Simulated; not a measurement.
# EuPd$_{3}$S$_{4}$: geometry relaxation (part 1 of 2)

The run: geometry relaxation of EuPd$_{3}$S$_{4}$ (16 atoms in the cell). Method and program: DFT PBE+U, scalar-relativistic, plane waves, PAW, Ueff = 6 eV on Eu f, spin-polarised.

Figures and captions count atoms from 1; the log counts them from 0 in places.

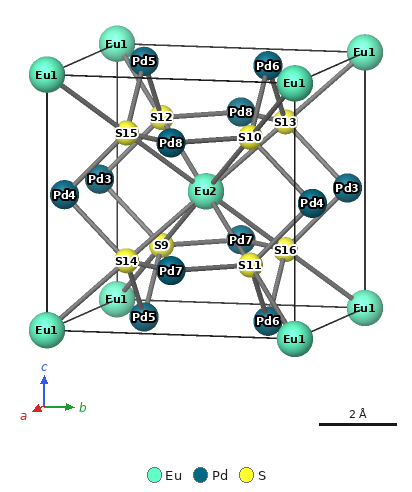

The starting structure (ball-and-stick view of the cell of the calculation, seen slightly off an axis; atoms are numbered from 1 in the order of the input). Near neighbours in the crystal (not all of them lie inside the picture): Eu has 8 S at 2.92 to 2.93 Å; Pd has 4 S at 2.39 Å; S has 2 Eu at 2.92 to 2.93 Å and 3 Pd at 2.39 Å.

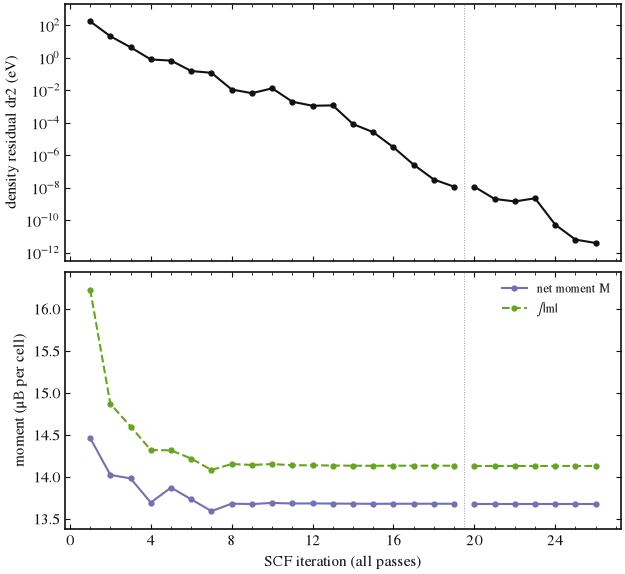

Convergence of the self-consistent field: density residual dr2 and magnetic moment against the SCF iteration. The dotted lines part the SCF passes of the relaxation: geometry steps, rejected trials and re-solves on a re-selected basis. The passes take 19 and 7 iterations. The net moment goes from 14.5 to 13.7 μB per cell.

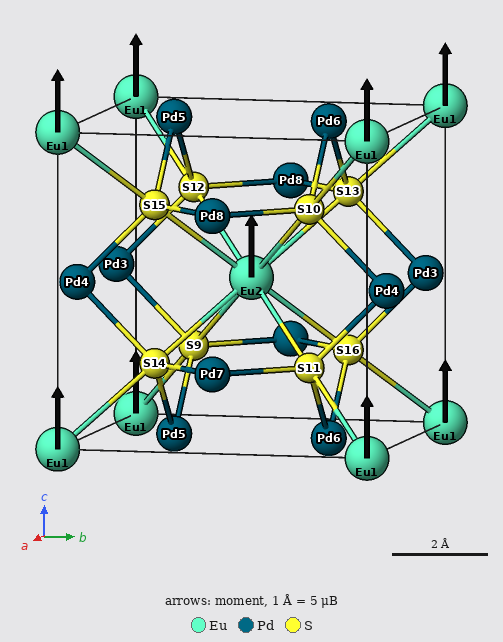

Magnetic moments of the sites as black arrows (ball-and-stick view of the cell of the calculation, seen slightly off an axis; atoms are numbered from 1 in the order of the input); small moments hardly show. The run is collinear, so the axis drawn is arbitrary. Site moments: Eu1, Eu2 (6.76 μB). They are counted near the atoms and needn't add up to the moment of the cell.

The input that produced these results follows, with the program's output.

Input file
```yaml
crystal:
  lattice:
    - [6.7543321137, 0.0, 0.0]
    - [0.0, 6.7543321137, 0.0]
    - [0.0, 0.0, 6.7543321137]
  atoms:
    - { symbol: Eu, position: [0.0, 0.0, 0.0], spin: 7.43 }
    - { symbol: Eu, position: [0.5, 0.5, 0.5], spin: 7.43 }
    - { symbol: Pd, position: [0.2501233999, 0.0, 0.5], spin: 0.05 }
    - { symbol: Pd, position: [0.7498766001, 0.0, 0.5], spin: 0.05 }
    - { symbol: Pd, position: [0.5, 0.2501233999, 0.0], spin: 0.05 }
    - { symbol: Pd, position: [0.5, 0.7498766001, 0.0], spin: 0.05 }
    - { symbol: Pd, position: [0.0, 0.5, 0.2501233999], spin: 0.05 }
    - { symbol: Pd, position: [0.0, 0.5, 0.7498766001], spin: 0.05 }
    - { symbol: S, position: [0.2499605272, 0.2499605272, 0.2499605272] }
    - { symbol: S, position: [0.7500394728, 0.7500394728, 0.7500394728] }
    - { symbol: S, position: [0.7500394728, 0.7500394728, 0.2499605272] }
    - { symbol: S, position: [0.2499605272, 0.2499605272, 0.7500394728] }
    - { symbol: S, position: [0.2499605272, 0.7500394728, 0.7500394728] }
    - { symbol: S, position: [0.7500394728, 0.2499605272, 0.2499605272] }
    - { symbol: S, position: [0.7500394728, 0.2499605272, 0.7500394728] }
    - { symbol: S, position: [0.2499605272, 0.7500394728, 0.2499605272] }
basis:
  ecutwfc: 420
  ecutrho_ratio: 4
kpoints:
  mp_grid: { grid: [4, 4, 4] }
hamiltonian:
  xc: pbe
  hubbard:
    sites:
      - { species: Eu, l: f, u_eff: 6.0, starting_ns: start.occupation_matrices }
    ns_hold: { iters: 6 }
scf:
  occupations: { method: gaussian, width: 0.05 }
  lower_state_search: "off"
output:
  forces: true
  stress: true
  eigenvalues: true
  populations: true
magnetization:
  spin_polarized: true
relax:
  f_tol: 0.01
  max_steps: 40
```

Run as:
```bash
dft run input.yaml --threads 8 --pin off --max-ram 22528MiB --backend cpu --events-out ev --progress --plain --runs-dir out
```

What the program printed
```
Warning: output.stress: scf.convergence.dr2_threshold = 1e-7 eV (the SCF's general default) is looser than the 1.6e-9 eV advised for a printed stress (1e-10 eV for each atom of the cell: 16). What an SCF threshold leaves in a stress goes as its square root, and in the free energy as the threshold itself, and one threshold admits the most on a small cell: of the crystals measured, under no hybrid functional and no lock of the moments, on runs that ended without the residual-converged pass, on stresses that held no estimate of that error, the worst erred by over 100 MPa in a component at 1e-7 eV an atom and by under 5 at 1e-10. Every solve of this run answers to scf.convergence.dr2_threshold, and the tensor of one is reported: a single SCF on the reported geometry and on this run's grids (its basis.xc_grid and basis.ecutrho_ratio typed), with scf.convergence.dr2_threshold at 1.6e-9 eV or tighter, prints it and tightens no other solve. Else set scf.convergence.dr2_threshold to 1.6e-9 eV or tighter. The threshold is an SCF's pass mark: one that does not reach it within its budget of iterations ends unconverged, or closes short of it on a stop that the run arms, and scf.convergence.dr2_threshold's page says what that costs each kind of run
Eu: projections on atomic orbitals take those of the free atom [Kr 4d10] 4f7 5s2 5p6 5d0 6s2, of charge +0.00 (hamiltonian.pseudopotentials.projection_atoms); the dataset's partial waves leave at most 1.0e-3 of an orbital's norm unspanned inside its sphere
Pd: projections on atomic orbitals take those of the free atom [Ar 3d10] 4s2 4p6 4d10, of charge +0.00 (hamiltonian.pseudopotentials.projection_atoms); the dataset's partial waves leave at most 1.0e-5 of an orbital's norm unspanned inside its sphere
S: projections on atomic orbitals take those of the free atom [Ne] 3s2 3p4, of charge +0.00 (hamiltonian.pseudopotentials.projection_atoms); the dataset's partial waves leave at most 1.6e-7 of an orbital's norm unspanned inside its sphere
hamiltonian.hubbard.sites[].starting_ns: atoms 0, 1 take their starting occupation matrices from start.occupation_matrices, whose run converged (SHA-256 )
Engine: dft, aarch64-unknown-linux-gnu
Pseudopotentials: kind: paw
Pseudopotential: Eu, paw, valence charge 17, recommended cutoff 420 eV (normal), Eu.paw
Pseudopotential: Pd, paw, valence charge 18, recommended cutoff 420 eV (normal), Pd.paw
Pseudopotential: S, paw, valence charge 6, recommended cutoff 420 eV (normal), S.paw
Functional definition: PBE
  parameter kappa = 0.804
  parameter beta = 0.06672455060314922
  exchange = pbe_x(kappa = kappa, mu = beta*pi^2/3)
  correlation = pbe_c(beta = beta)
Crystal: 16 atoms, lattice volume = 308.139 Å³
Basis set: ecut = 420 eV, 6031 PW (Γ), exchange–correlation on 96×96×96 points (8 copies of the dense FFT grid, shifted against one another)
Bands: 124, of which v1, the nominal top of the filled ones, is band 95 counted from 1 (94 counted from 0)
Symmetry: 24 space group operations
Space group: Pm-3 (ITA 200), of the structure as read, at distance tolerance 6.8e-5 Å
Magnetic group: BNS 200.14 (UNI 1516), of the structure as read, at distance tolerance 6.8e-5 Å
k-points: 11 of 64
Non-local potential: Eu, projectors of the file, l = 0: 3, l = 1: 2, l = 2: 2, l = 3: 3
Non-local potential: Pd, projectors of the file, l = 0: 2, l = 1: 2, l = 2: 2, l = 3: 1
Non-local potential: S, projectors of the file, l = 0: 2, l = 1: 2, l = 2: 2
PAW form: soft (Blöchl's): semilocal exchange-correlation on the pseudo side does not see the compensation charge
PAW one-centre angular grid: Eu, 590 points (default); XC on 64 Gauss nodes
PAW one-centre angular grid: Pd, 590 points (default); XC on 64 Gauss nodes
PAW one-centre angular grid: S, 110 points (default); XC on 64 Gauss nodes
Initial density: superposition of atomic densities (chi_scale 0.1, normalization cell)
Starting moments: Σ|m| = 15.16 μB on 8 of 16 sites
Initial wavefunctions: pseudopotential atomic-orbital guess
Functional: x = pbe(κ = 0.804, μ = 0.2195149727645171), c = pbe(β = 0.06672455060314922)
SCF iter   1: F=—  HF=-66621.530165 eV  |F-HF|=—  |Δ(HF+E_count)|=         —  Δρ=1.85e-1 (↑1.85e-1 ↓1.46e-1)  dr2=1.70e2  dr2_m=5.43e1  M=14.460 μB ∫|m|=16.227 μB  β_m=0.30  ethr=3.10e-3  ⟨swp⟩=6.3  Hψ=10466  notcnv=0  defer=1
preconditioner: auto → Kerker (q_TF=auto, 2.517 Å⁻¹)  [metal: Δε(μ)=0.044 eV  Ē_g=9.194 eV  σ=0.050 eV  W_gap=0.44  n_scr=80 (ndim 8)  ℏωp=24.8 eV  f_vac=0.001  D(μ)=7.07/eV (n_scr^D=32)]
spin=Collinear: Kerker preconditioning applied to the charge; magnetization (m = ρ↑ − ρ↓) channel mixes plain (no charge-response kernel on spin).
SCF iter   2: F=—  HF=-66601.315631 eV  |F-HF|=—  |Δ(HF+E_count)|=    2.02e1  Δρ=1.12e-1 (↑1.12e-1 ↓9.01e-2)  dr2=2.08e1  dr2_m=2.60e1  M=14.019 μB ∫|m|=14.866 μB  β_m=0.30  ethr=3.10e-3  ⟨swp⟩=3.0  Hψ=6142  notcnv=0  defer=357
SCF iter   3: F=—  HF=-66599.198103 eV  |F-HF|=—  |Δ(HF+E_count)|=    2.12e0  Δρ=7.24e-2 (↑7.24e-2 ↓6.26e-2)  dr2=4.32e0  dr2_m=1.21e1  M=13.978 μB ∫|m|=14.596 μB  β_m=0.30  ethr=3.10e-3  ⟨swp⟩=2.6  Hψ=4473  notcnv=0  defer=369
SCF iter   4: F=—  HF=-66598.628666 eV  |F-HF|=—  |Δ(HF+E_count)|=   5.69e-1  Δρ=4.63e-2 (↑3.83e-2 ↓4.63e-2)  dr2=7.72e-1  dr2_m=4.89e0  M=13.690 μB ∫|m|=14.316 μB  β_m=1.00  ethr=2.27e-3  ⟨swp⟩=4.0  Hψ=5097  notcnv=0  defer=363
SCF iter   5: F=—  HF=-66597.360557 eV  |F-HF|=—  |Δ(HF+E_count)|=    1.27e0  Δρ=9.76e-3 (↑9.76e-3 ↓5.90e-3)  dr2=6.57e-1  dr2_m=1.39e-1  M=13.869 μB ∫|m|=14.312 μB  β_m=0.30  ethr=4.07e-4  ⟨swp⟩=2.6  Hψ=5002  notcnv=0  defer=361
SCF iter   6: F=—  HF=-66598.185552 eV  |F-HF|=—  |Δ(HF+E_count)|=   8.25e-1  Δρ=3.95e-3 (↑3.01e-3 ↓3.95e-3)  dr2=1.50e-1  dr2_m=1.58e-2  M=13.728 μB ∫|m|=14.214 μB  β_m=0.30  ethr=3.46e-4  ⟨swp⟩=2.6  Hψ=4432  notcnv=0  defer=361
SCF iter   7: F=—  HF=-66598.648879 eV  |F-HF|=—  |Δ(HF+E_count)|=   4.63e-1  Δρ=4.49e-3 (↑4.49e-3 ↓1.97e-3)  dr2=1.16e-1  dr2_m=6.26e-3  M=13.588 μB ∫|m|=14.078 μB  β_m=0.30  ethr=7.89e-5  ⟨swp⟩=3.0  Hψ=4642  notcnv=0  defer=357
Mixer restart at iter 7: flushing history
spin-set hold released at iteration 7 (site moments contracting): the magnetisation degrees of freedom join the quasi-Newton model from the next iteration; the mixer history was flushed
SCF iter   8: F=—  HF=-66598.829721 eV  |F-HF|=—  |Δ(HF+E_count)|=         —  Δρ=1.78e-3 (↑1.78e-3 ↓1.34e-3)  dr2=1.09e-2  dr2_m=3.94e-3  M=13.677 μB ∫|m|=14.149 μB  β_m=0.30  ethr=6.12e-5  ⟨swp⟩=2.5  Hψ=3848  notcnv=0  defer=353
SCF iter   9: F=—  HF=-66598.923887 eV  |F-HF|=—  |Δ(HF+E_count)|=   9.42e-2  Δρ=8.69e-4 (↑8.16e-4 ↓8.69e-4)  dr2=6.49e-3  dr2_m=4.72e-4  M=13.672 μB ∫|m|=14.138 μB  β_m=0.57  ethr=5.72e-6  ⟨swp⟩=2.0  Hψ=4122  notcnv=0  defer=353
SCF iter  10: F=—  HF=-66599.021264 eV  |F-HF|=—  |Δ(HF+E_count)|=   9.74e-2  Δρ=1.62e-3 (↑1.62e-3 ↓4.28e-4)  dr2=1.29e-2  dr2_m=1.38e-3  M=13.686 μB ∫|m|=14.149 μB  β_m=0.47  ethr=3.41e-6  ⟨swp⟩=2.0  Hψ=4105  notcnv=0  defer=353
SCF iter  11: F=—  HF=-66599.020718 eV  |F-HF|=—  |Δ(HF+E_count)|=   5.46e-4  Δρ=3.39e-4 (↑2.44e-4 ↓3.39e-4)  dr2=1.93e-3  dr2_m=6.57e-5  M=13.679 μB ∫|m|=14.134 μB  β_m=0.73  ethr=3.41e-6  ⟨swp⟩=2.0  Hψ=3987  notcnv=0  defer=353
SCF iter  12: F=—  HF=-66599.020805 eV  |F-HF|=—  |Δ(HF+E_count)|=   8.76e-5  Δρ=2.41e-4 (↑2.41e-4 ↓1.56e-4)  dr2=1.09e-3  dr2_m=2.07e-5  M=13.680 μB ∫|m|=14.134 μB  β_m=0.87  ethr=1.02e-6  ⟨swp⟩=1.5  Hψ=2695  notcnv=0  defer=353
SCF iter  13: F=—  HF=-66599.020956 eV  |F-HF|=—  |Δ(HF+E_count)|=   1.51e-4  Δρ=5.73e-4 (↑5.73e-4 ↓6.61e-5)  dr2=1.15e-3  dr2_m=2.33e-4  M=13.678 μB ∫|m|=14.131 μB  β_m=0.60  ethr=5.73e-7  ⟨swp⟩=2.0  Hψ=3877  notcnv=0  defer=353
SCF iter  14: F=—  HF=-66599.020782 eV  |F-HF|=—  |Δ(HF+E_count)|=   1.74e-4  Δρ=1.18e-4 (↑1.18e-4 ↓7.42e-5)  dr2=8.12e-5  dr2_m=6.43e-6  M=13.677 μB ∫|m|=14.129 μB  β_m=0.80  ethr=5.73e-7  ⟨swp⟩=2.0  Hψ=3412  notcnv=0  defer=353
SCF iter  15: F=—  HF=-66599.020807 eV  |F-HF|=—  |Δ(HF+E_count)|=   2.54e-5  Δρ=5.88e-5 (↑5.88e-5 ↓3.09e-5)  dr2=2.57e-5  dr2_m=1.28e-6  M=13.675 μB ∫|m|=14.128 μB  β_m=0.78  ethr=4.28e-8  ⟨swp⟩=2.1  Hψ=3902  notcnv=0  defer=353
SCF iter  16: F=—  HF=-66599.020805 eV  |F-HF|=—  |Δ(HF+E_count)|=   2.03e-6  Δρ=1.48e-5 (↑1.41e-5 ↓1.48e-5)  dr2=3.02e-6  dr2_m=1.86e-8  M=13.676 μB ∫|m|=14.129 μB  β_m=0.71  ethr=1.35e-8  ⟨swp⟩=2.3  Hψ=3680  notcnv=0  defer=353
iter 17 did not close the SCF: its close was put off until two iterations running show no level that it waits for move by more than its bar (scf_convergence_deferred on its scf_iter line)
SCF iter  17: F=-66599.020806 eV  HF=-66599.020805 eV  |F-HF|=1.71e-7  |Δ(HF+E_count)|=   5.95e-9  Δρ=9.63e-6 (↑9.63e-6 ↓4.36e-6)  dr2=2.56e-7  dr2_m=9.49e-8  M=13.676 μB ∫|m|=14.129 μB  β_m=0.85  ethr=1.32e-9  ⟨swp⟩=15.0  Hψ=15384  notcnv=0
iter 18 did not close the SCF: its close was put off until two iterations running show no level that it waits for move by more than its bar (scf_convergence_deferred on its scf_iter line)
SCF iter  18: F=-66599.020806 eV  HF=-66599.020806 eV  |F-HF|=1.72e-9  |Δ(HF+E_count)|=   2.22e-7  Δρ=1.87e-6 (↑1.87e-6 ↓1.12e-6)  dr2=3.13e-8  dr2_m=1.40e-9  M=13.676 μB ∫|m|=14.129 μB  β_m=0.93  ethr=1.35e-10  ⟨swp⟩=1.6  Hψ=7173  notcnv=0
SCF iter  19: F=-66599.020806 eV  HF=-66599.020806 eV  |F-HF|=8.47e-9  |Δ(HF+E_count)|=   1.48e-8  Δρ=1.42e-6 (↑1.42e-6 ↓4.04e-7)  dr2=1.14e-8  dr2_m=1.33e-9  M=13.676 μB ∫|m|=14.129 μB  ethr=1.65e-11  ⟨swp⟩=1.2  Hψ=6593  notcnv=0
SCF 1 converged in 19 iterations: F = -66599.020806 eV  dr2 = 1.14e-8
  greatest PAW one-centre occupation: 1.000 electrons in one spin orbital (limit 2), on the Eu atom at site 0 (counted from 0), in its partial waves of l = 0
relax step   1: F+E_penalty+E_count = -66599.02080561 eV  Δ(F+E_penalty+E_count) = +0.000e0 eV  max|allowed force component| = 2.242e-3 eV/Å  Δτ_max = 0.0000 Å  (19 SCF iters, dr2 threshold 2.50e-6 eV, accepted)
Initial density: handed on by an earlier stage of this run
Starting moments: Σ|m| = 15.16 μB on 8 of 16 sites; this step starts from the density that it was given
Initial wavefunctions: those handed on with the density
iter 1 solved again at ethr=5.98e-12 eV; its pass at ethr=3.10e-3 eV (dr2=1.14e-8 eV) is discarded
SCF iter   1: F=—  HF=-66599.020806 eV  |F-HF|=—  |Δ(HF+E_count)|=         —  Δρ=1.42e-6 (↑1.42e-6 ↓4.01e-7)  dr2=1.13e-8  dr2_m=1.33e-9  M=13.676 μB ∫|m|=14.129 μB  β_m=0.30  ethr=5.98e-12  ⟨swp⟩=1.0  Hψ=6479  notcnv=0
preconditioner: auto → Resta (q_TF=auto, 2.517 Å⁻¹)  ε∞=6.8  [insulator: Δε(μ)=0.118 eV  Ē_g=10.349 eV  σ=0.050 eV  W_gap=0.76  n_scr=80 (ndim 8)  ℏωp=24.8 eV  f_vac=0.005  D(μ)=1.70/eV (n_scr^D=6)  ε∞_Penn≈6.8]
spin=Collinear: Resta preconditioning applied to the charge; magnetization (m = ρ↑ − ρ↓) channel mixes plain (no charge-response kernel on spin).
SCF iter   2: F=—  HF=-66599.020806 eV  |F-HF|=—  |Δ(HF+E_count)|=  8.00e-10  Δρ=4.79e-7 (↑4.79e-7 ↓3.37e-7)  dr2=2.01e-9  dr2_m=8.63e-11  M=13.676 μB ∫|m|=14.129 μB  β_m=0.29  ethr=5.96e-12  ⟨swp⟩=2.0  Hψ=3288  notcnv=0
SCF iter   3: F=—  HF=-66599.020806 eV  |F-HF|=—  |Δ(HF+E_count)|=  3.35e-10  Δρ=2.81e-7 (↑2.80e-7 ↓2.81e-7)  dr2=1.41e-9  dr2_m=6.25e-12  M=13.676 μB ∫|m|=14.129 μB  β_m=0.61  ethr=1.06e-12  ⟨swp⟩=1.6  Hψ=2593  notcnv=0
SCF iter   4: F=—  HF=-66599.020806 eV  |F-HF|=—  |Δ(HF+E_count)|=   1.06e-9  Δρ=7.34e-7 (↑7.34e-7 ↓1.45e-7)  dr2=2.20e-9  dr2_m=3.66e-10  M=13.676 μB ∫|m|=14.129 μB  β_m=0.45  ethr=1.00e-12  ⟨swp⟩=2.0  Hψ=3672  notcnv=0  recentre
SCF iter   5: F=—  HF=-66599.020806 eV  |F-HF|=—  |Δ(HF+E_count)|=  5.82e-11  Δρ=7.35e-8 (↑7.35e-8 ↓4.43e-8)  dr2=5.22e-11  dr2_m=2.29e-12  M=13.676 μB ∫|m|=14.129 μB  β_m=0.63  ethr=1.00e-12  ⟨swp⟩=2.0  Hψ=3231  notcnv=0
SCF iter   6: F=—  HF=-66599.020806 eV  |F-HF|=—  |Δ(HF+E_count)|=  5.82e-11  Δρ=1.99e-8 (↑1.99e-8 ↓1.66e-8)  dr2=6.30e-12  dr2_m=1.40e-13  M=13.676 μB ∫|m|=14.129 μB  β_m=0.78  ethr=1.00e-12  ⟨swp⟩=1.0  Hψ=2377  notcnv=0
SCF iter   7: F=-66599.020806 eV  HF=-66599.020806 eV  |F-HF|=0.00e0  |Δ(HF+E_count)|=    0.00e0  Δρ=1.95e-8 (↑1.95e-8 ↓1.50e-8)  dr2=3.92e-12  dr2_m=8.13e-14  M=13.676 μB ∫|m|=14.129 μB  ethr=1.00e-12  ⟨swp⟩=1.1  Hψ=5217  notcnv=0
SCF 2 converged in 7 iterations: F = -66599.020806 eV  dr2 = 3.92e-12
```

Time and hardware: the PBE+U relaxation behind this (16 atoms in its input) needed 25 s (wall time) on 8 threads of Arm Neoverse V1, with a peak memory of 2 GiB. The host was shared, so the time is rough. The program was a development build.
